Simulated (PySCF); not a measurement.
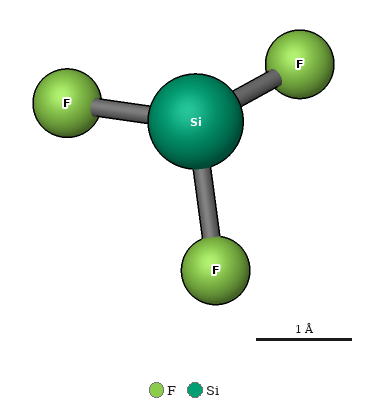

*The input geometry (ball-and-stick view, seen at a tilt).*

Bond lengths as drawn: F–Si 1.52 to 1.60 Å.

# Geometry relaxation of SiF3 (charge +1) (part 1 of 2)

- system: SiF3, charge +1
- method: HF/3-21G, RHF (PySCF 2.14.0)

The atoms were displaced at random from an optimised geometry. The geometry is that of the parent species in another charge or spin state.

**The input (run.py)**
```python
from pyscf import gto, scf, symm
from pyscf.hessian import thermo
from pyscf.geomopt.geometric_solver import kernel as optimise

molecule = gto.Mole()
molecule.atom = [
    ('F', (0.809068, -0.532685, 1.094871)),
    ('Si', (-0.344902, 0.197397, 0.255628)),
    ('F', (-0.946020, -0.882286, -0.624075)),
    ('F', (0.491901, 1.126282, -0.715320)),
]
molecule.basis = '3-21g'
molecule.max_memory = 1860
molecule.charge = 1
molecule.spin = 0
molecule.verbose = 3
molecule.build()

hf = scf.RHF(molecule)
hf.conv_tol = 1e-10
hf = hf.newton()
converged, mol_eq = optimise(hf, maxsteps=80)
print('converged:', converged)
print(mol_eq.tostring())

hf.reset(mol_eq)
molecule = mol_eq
hf.kernel()
e_final = hf.e_tot
print(f'total energy: {e_final:.8f} hartree')
hess = hf.Hessian().kernel()
modes = thermo.harmonic_analysis(molecule, hess)
thermo.dump_normal_mode(molecule, modes)
symm.geom.TOLERANCE = 1e-3  # for the symmetry number
th = thermo.thermo(hf, modes['freq_au'], 298.15, 101325)
thermo.dump_thermo(molecule, th)
```

Command:
```bash
OMP_NUM_THREADS=1 python run.py
```

**What the program printed**
```
#|     Arguments passed to driver run_optimizer():      |#
customengine              <pyscf.geomopt.geometric_solver.PySCFEngine object>
maxiter                   80
----------------------------------------------------------
Custom engine selected.
Bonds will be generated from interatomic distances less than 1.20 times sum of covalent radii
12 internal coordinates being used (instead of 12 Cartesians)
Internal coordinate system (atoms numbered from 1):
Distance 1-2
Distance 2-3
Distance 2-4
Angle 1-2-3
Angle 1-2-4
Angle 3-2-4
Translation-X 1-4
Translation-Y 1-4
Translation-Z 1-4
Rotation-A 1-4
Rotation-B 1-4
Rotation-C 1-4
<class 'geometric.internal.Distance'> : 3
<class 'geometric.internal.Angle'> : 3
<class 'geometric.internal.TranslationX'> : 1
<class 'geometric.internal.TranslationY'> : 1
<class 'geometric.internal.TranslationZ'> : 1
<class 'geometric.internal.RotationA'> : 1
<class 'geometric.internal.RotationB'> : 1
<class 'geometric.internal.RotationC'> : 1
> ===== Optimization Info: ====
> Job type: Energy minimization
> Maximum number of optimization cycles: 80
> Initial / maximum trust radius (Angstrom): 0.100 / 0.300
> Convergence Criteria:
> Will converge when all 5 criteria are reached:
>  |Delta-E| < 1.00e-06
>  RMS-Grad  < 3.00e-04
>  Max-Grad  < 4.50e-04
>  RMS-Disp  < 1.20e-03
>  Max-Disp  < 1.80e-03
> === End Optimization Info ===

Geometry optimization cycle 1
Cartesian coordinates (Angstrom)
 Atom        New coordinates             dX        dY        dZ
   F   0.809068  -0.532685   1.094871    0.000000  0.000000  0.000000
  Si  -0.344902   0.197397   0.255628    0.000000  0.000000  0.000000
   F  -0.946020  -0.882286  -0.624075    0.000000  0.000000  0.000000
   F   0.491901   1.126282  -0.715320    0.000000  0.000000  0.000000

WARN: Mole.unit (angstrom) is changed to Bohr

converged SCF energy = -583.826481540234
--------------- SecondOrderRHF_Scanner gradients ---------------
         x                y                z
0 F     0.0314242717    -0.0192692328    -0.0218088331
1 Si    -0.1173105639     0.0077517289     0.0085153157
2 F     0.0633564436     0.0402117003     0.0258670602
3 F     0.0225298486    -0.0286941964    -0.0125735428
----------------------------------------------
cycle 1: E = -583.82648154  dE = -583.826  norm(grad) = 0.153356
Step    0 : Gradient = 7.668e-02/1.179e-01 (rms/max) Energy = -583.8264815402
Hessian Eigenvalues: 5.00000e-02 5.00000e-02 5.00000e-02 ... 5.06783e-01 5.46563e-01 7.13464e-01

Geometry optimization cycle 2
Cartesian coordinates (Angstrom)
 Atom        New coordinates             dX        dY        dZ
   F   0.810010  -0.531238   1.179063    0.000942  0.001447  0.084192
  Si  -0.239231   0.134769   0.183816    0.105671 -0.062628 -0.071812
   F  -1.040812  -0.908582  -0.630238   -0.094792 -0.026296 -0.006163
   F   0.480080   1.213759  -0.721538   -0.011821  0.087477 -0.006218
converged SCF energy = -583.865097315136
--------------- SecondOrderRHF_Scanner gradients ---------------
         x                y                z
0 F     0.0272783483    -0.0164674787    -0.0046416444
1 Si    -0.0790136253     0.0176754060     0.0186943555
2 F     0.0312553939     0.0069253260     0.0012212858
3 F     0.0204798831    -0.0081332534    -0.0152739969
----------------------------------------------
cycle 2: E = -583.865097315  dE = -0.0386158  norm(grad) = 0.0984231
Step    1 : Displace = 1.059e-01/1.423e-01 (rms/max) Trust = 1.000e-01 (=) Grad = 4.921e-02/8.310e-02 (rms/max) E (change) = -583.8650973151 (-3.862e-02) Quality = 1.068
Hessian Eigenvalues: 5.00000e-02 5.00000e-02 5.00000e-02 ... 5.02105e-01 5.50417e-01 8.28152e-01

Geometry optimization cycle 3
Cartesian coordinates (Angstrom)
 Atom        New coordinates             dX        dY        dZ
   F   0.784241  -0.511279   1.261028   -0.025769  0.019959  0.081965
  Si  -0.083062   0.027976   0.061517    0.156169 -0.106793 -0.122300
   F  -1.135252  -0.902794  -0.608004   -0.094440  0.005787  0.022234
   F   0.444119   1.294806  -0.703437   -0.035961  0.081047  0.018101
converged SCF energy = -583.892397345966
--------------- SecondOrderRHF_Scanner gradients ---------------
         x                y                z
0 F     0.0133597493    -0.0069759730     0.0062321291
1 Si    -0.0308502749     0.0034739951     0.0031526599
2 F     0.0081327131    -0.0008138173    -0.0018771921
3 F     0.0093578124     0.0043157952    -0.0075075969
----------------------------------------------
cycle 3: E = -583.892397346  dE = -0.0273  norm(grad) = 0.0383747
Step    2 : Displace = 1.380e-01/2.253e-01 (rms/max) Trust = 1.414e-01 (+) Grad = 1.919e-02/3.120e-02 (rms/max) E (change) = -583.8923973460 (-2.730e-02) Quality = 1.022
Hessian Eigenvalues: 5.00000e-02 5.00000e-02 5.00000e-02 ... 5.06985e-01 5.51392e-01 8.53891e-01

Geometry optimization cycle 4
Cartesian coordinates (Angstrom)
 Atom        New coordinates             dX        dY        dZ
   F   0.768952  -0.499653   1.301528   -0.015289  0.011626  0.040500
  Si  -0.001236  -0.030110  -0.005176    0.081825 -0.058086 -0.066693
   F  -1.181333  -0.895576  -0.593339   -0.046081  0.007219  0.014665
   F   0.423664   1.334047  -0.691909   -0.020455  0.039242  0.011527
converged SCF energy = -583.89429780343
--------------- SecondOrderRHF_Scanner gradients ---------------
         x                y                z
0 F     0.0134416153    -0.0066100764     0.0220150352
1 Si    -0.0076391473    -0.0052591609    -0.0065592836
2 F    -0.0131633999    -0.0094517888    -0.0061449802
3 F     0.0073609319     0.0213210261    -0.0093107714
----------------------------------------------
cycle 4: E = -583.894297803  dE = -0.00190046  norm(grad) = 0.0416402
Step    3 : Displace = 7.247e-02/1.205e-01 (rms/max) Trust = 2.000e-01 (+) Grad = 2.082e-02/2.663e-02 (rms/max) E (change) = -583.8942978034 (-1.900e-03) Quality = 1.227
Hessian Eigenvalues: 5.00000e-02 5.00000e-02 5.00000e-02 ... 5.02818e-01 5.26401e-01 6.18487e-01
Inverse iteration for Cartesians failed
Internal coordinate system may have changed
-- Added: --
Out-of-Plane 2-1-3-4
-- Deleted: --
Angle 1-2-3
Refreshing coordinate system and resetting rotations
Updating Hessian using 3 steps from history
Skipping optimization step
Hessian Eigenvalues: 1.53846e-03 5.00000e-02 5.00000e-02 ... 5.19229e-01 5.60595e-01 6.10621e-01

Geometry optimization cycle 5
Cartesian coordinates (Angstrom)
 Atom        New coordinates             dX        dY        dZ
   F   0.485141  -0.665744   1.152867   -0.283811 -0.166091 -0.148661
  Si   0.096687   0.115319  -0.099869    0.097923  0.145429 -0.094693
   F  -1.036159  -1.015991  -0.304932    0.145174 -0.120415  0.288407
   F   0.464378   1.475124  -0.736963    0.040714  0.141077 -0.045053
converged SCF energy = -583.845283555043
--------------- SecondOrderRHF_Scanner gradients ---------------
         x                y                z
0 F    -0.0644958583    -0.0086035896    -0.0652179460
1 Si     0.0646813180     0.0591503134     0.0096786722
2 F     0.0042907729    -0.0408933455     0.0492566837
3 F    -0.0044762326    -0.0096533783     0.0062825901
----------------------------------------------
cycle 5: E = -583.845283555  dE = 0.0490142  norm(grad) = 0.143293
Step    4 : Displace = 2.794e-01/3.606e-01 (rms/max) Trust = 2.828e-01 (+) Grad = 7.165e-02/9.213e-02 (rms/max) E (change) = -583.8452835550 (+4.901e-02) Quality = -15.509
Rejecting step - quality is lower than -1.0
Hessian Eigenvalues: 1.53846e-03 5.00000e-02 5.00000e-02 ... 5.19229e-01 5.60595e-01 6.10621e-01

Geometry optimization cycle 6
Cartesian coordinates (Angstrom)
 Atom        New coordinates             dX        dY        dZ
   F   0.627425  -0.588359   1.228518    0.142284  0.077385  0.075650
  Si   0.047769   0.055032  -0.049819   -0.048918 -0.060287  0.050049
   F  -1.108829  -0.959768  -0.450250   -0.072671  0.056223 -0.145319
   F   0.443682   1.401802  -0.717344   -0.020696 -0.073322  0.019619
converged SCF energy = -583.884048340575
--------------- SecondOrderRHF_Scanner gradients ---------------
         x                y                z
0 F    -0.0260980237    -0.0079724890    -0.0213570937
1 Si     0.0379400856     0.0369579063     0.0047102217
2 F    -0.0109426082    -0.0275562587     0.0145511020
3 F    -0.0008994537    -0.0014291586     0.0020957700
----------------------------------------------
cycle 6: E = -583.884048341  dE = -0.0387648  norm(grad) = 0.0715988
Step    5 : Displace = 1.417e-01/1.822e-01 (rms/max) Trust = 1.397e-01 (x) Grad = 3.580e-02/5.317e-02 (rms/max) E (change) = -583.8840483406 (+1.025e-02) Quality = -4.307
Rejecting step - quality is lower than -1.0
Hessian Eigenvalues: 1.53846e-03 5.00000e-02 5.00000e-02 ... 5.19229e-01 5.60595e-01 6.10621e-01

Geometry optimization cycle 7
Cartesian coordinates (Angstrom)
 Atom        New coordinates             dX        dY        dZ
   F   0.695727  -0.544129   1.259214    0.068302  0.044229  0.030697
  Si   0.022648   0.017654  -0.023927   -0.025122 -0.037378  0.025892
   F  -1.140005  -0.925071  -0.520750   -0.031175  0.034697 -0.070500
   F   0.431677   1.360254  -0.703433   -0.012005 -0.041548  0.013911
converged SCF energy = -583.893101055251
--------------- SecondOrderRHF_Scanner gradients ---------------
         x                y                z
0 F    -0.0108996235    -0.0055003884    -0.0068791436
1 Si     0.0194506662     0.0198081385     0.0022435424
2 F    -0.0093184615    -0.0162199790     0.0045450300
3 F     0.0007674188     0.0019122290     0.0000905712
----------------------------------------------
cycle 7: E = -583.893101055  dE = -0.00905271  norm(grad) = 0.0367006
Step    6 : Displace = 7.256e-02/9.554e-02 (rms/max) Trust = 6.985e-02 (x) Grad = 1.835e-02/2.785e-02 (rms/max) E (change) = -583.8931010553 (+1.197e-03) Quality = -0.621
Hessian Eigenvalues: 6.25957e-03 5.00000e-02 5.00000e-02 ... 4.64232e-01 5.36570e-01 5.90609e-01

Geometry optimization cycle 8
Cartesian coordinates (Angstrom)
 Atom        New coordinates             dX        dY        dZ
   F   0.724133  -0.519926   1.267995    0.028406  0.024203  0.008781
  Si   0.012172  -0.001892  -0.010945   -0.010476 -0.019546  0.012982
   F  -1.148152  -0.902359  -0.552518   -0.008147  0.022712 -0.031768
   F   0.421894   1.332885  -0.693429   -0.009782 -0.027369  0.010004
converged SCF energy = -583.895240403416
--------------- SecondOrderRHF_Scanner gradients ---------------
         x                y                z
0 F    -0.0071606541    -0.0014212590    -0.0066077923
1 Si     0.0111233874     0.0118410489     0.0012469607
2 F    -0.0031131093    -0.0067894019     0.0027923459
3 F    -0.0008496240    -0.0036303880     0.0025684858
----------------------------------------------
cycle 8: E = -583.895240403  dE = -0.00213935  norm(grad) = 0.0211314
Step    7 : Displace = 3.416e-02/3.992e-02 (rms/max) Trust = 3.492e-02 (-) Grad = 1.057e-02/1.629e-02 (rms/max) E (change) = -583.8952404034 (-2.139e-03) Quality = 0.814
Hessian Eigenvalues: 1.56521e-02 5.00000e-02 5.00000e-02 ... 4.45979e-01 5.33551e-01 5.93490e-01

Geometry optimization cycle 9
Cartesian coordinates (Angstrom)
 Atom        New coordinates             dX        dY        dZ
   F   0.774006  -0.497076   1.315608    0.049873  0.022850  0.047613
  Si   0.005031  -0.040895  -0.010460   -0.007141 -0.039002  0.000485
   F  -1.183762  -0.887324  -0.601034   -0.035610  0.015035 -0.048516
   F   0.414772   1.334003  -0.693010   -0.007122  0.001118  0.000418
converged SCF energy = -583.893427140978
--------------- SecondOrderRHF_Scanner gradients ---------------
         x                y                z
0 F     0.0180910024    -0.0082819722     0.0309023411
1 Si    -0.0132139924    -0.0094586177    -0.0147357231
2 F    -0.0117248378    -0.0063721307    -0.0056935356
3 F     0.0068478278     0.0241127205    -0.0104730823
----------------------------------------------
cycle 9: E = -583.893427141  dE = 0.00181326  norm(grad) = 0.0527308
Step    8 : Displace = 5.183e-02/7.247e-02 (rms/max) Trust = 4.939e-02 (+) Grad = 2.637e-02/3.675e-02 (rms/max) E (change) = -583.8934271410 (+1.813e-03) Quality = -0.897
Hessian Eigenvalues: 4.96601e-02 5.00000e-02 5.00000e-02 ... 4.83970e-01 5.30022e-01 5.92881e-01

Geometry optimization cycle 10
Cartesian coordinates (Angstrom)
 Atom        New coordinates             dX        dY        dZ
   F   0.769955  -0.486532   1.292621   -0.004051  0.010545 -0.022988
  Si  -0.001010  -0.038561   0.004934   -0.006041  0.002334  0.015394
   F  -1.166693  -0.870782  -0.602417    0.017069  0.016542 -0.001383
   F   0.407795   1.304582  -0.684033   -0.006978 -0.029421  0.008977
converged SCF energy = -583.895708651253
--------------- SecondOrderRHF_Scanner gradients ---------------
         x                y                z
0 F     0.0050937730     0.0006369234     0.0058250080
1 Si    -0.0082628061    -0.0081575074    -0.0038845176
2 F     0.0023094756     0.0042012597    -0.0005504240
3 F     0.0008595575     0.0033193242    -0.0013900663
----------------------------------------------
cycle 10: E = -583.895708651  dE = -0.00228151  norm(grad) = 0.0157216
Step    9 : Displace = 2.498e-02/3.148e-02 (rms/max) Trust = 2.469e-02 (-) Grad = 7.861e-03/1.224e-02 (rms/max) E (change) = -583.8957086513 (-2.282e-03) Quality = 0.824
Hessian Eigenvalues: 4.97754e-02 5.00000e-02 5.00000e-02 ... 4.91023e-01 5.29178e-01 5.92491e-01

Geometry optimization cycle 11
Cartesian coordinates (Angstrom)
 Atom        New coordinates             dX        dY        dZ
   F   0.737581  -0.507043   1.276045   -0.032375 -0.020511 -0.016575
  Si   0.009725  -0.014625  -0.007008    0.010736  0.023936 -0.011942
   F  -1.154447  -0.893837  -0.569542    0.012246 -0.023056  0.032875
   F   0.417188   1.324213  -0.688391    0.009394  0.019631 -0.004358
converged SCF energy = -583.895774275384
```

The PySCF run behind this (4 atoms in its input) took 7.2 s (wall time) on one thread of Arm Neoverse V1. The host was shared with other jobs.
